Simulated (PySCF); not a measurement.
```xyz
18
charge 0, multiplicity 1
C     1.7356    0.6680    1.1641
B     1.1278    0.0488   -0.1530
C     2.0962   -0.3697   -1.3247
Si   -0.7670   -0.1994   -0.3442
C    -1.5727   -0.8545   -1.8946
N    -2.0116   -1.2588   -2.8756
C    -1.9866   -0.5867    1.0807
C    -2.1195    0.8172    0.5536
H     2.5991    0.1045    1.5171
H     2.1123    1.6702    0.9497
H     1.0381    0.7625    1.9942
H     2.1168   -1.4582   -1.4081
H     3.1261   -0.0413   -1.1991
H     1.7484   -0.0178   -2.2961
H    -1.5921   -0.6939    2.0806
H    -2.8172   -1.2508    0.8961
H    -3.0362    1.0530    0.0346
H    -1.8064    1.6131    1.2131
```

Describe the molecule in this file.

The molecule is C₅H₁₀BNSi. As SMILES it reads `CB(C)[Si]1(C#N)CC1`. Independent rings (smallest set): 1 of 3 members. Among its groups: nitrile. Coordination, clear cases only: 2 C tetrahedral; 1 B trigonal planar; 1 C linear.

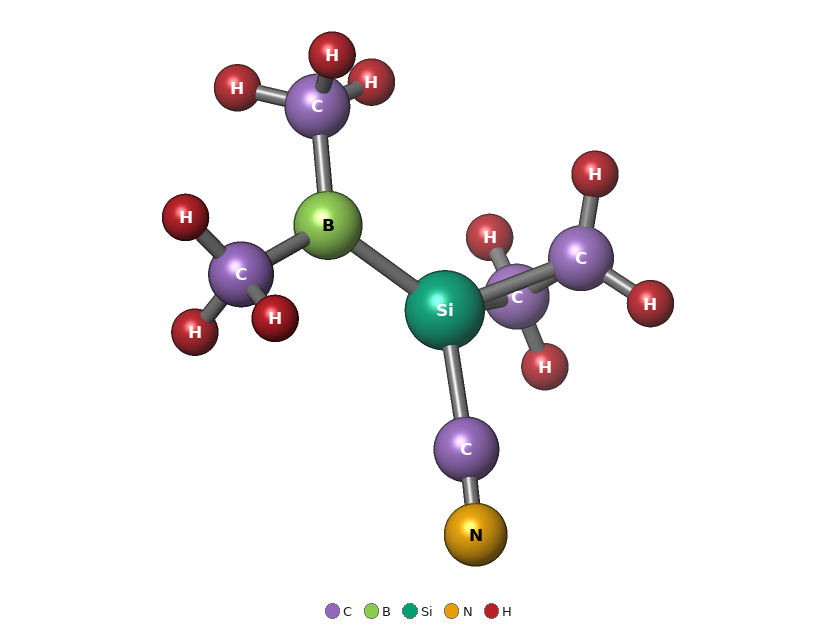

Figure drawn from computed geometries.

Time and hardware: the TDDFT wB97X-D/def2-SVPD run behind this (18 atoms in its input) took 2.1 min on one thread of Arm Neoverse N1, with a peak memory of 1 GiB. The host was shared with other jobs.
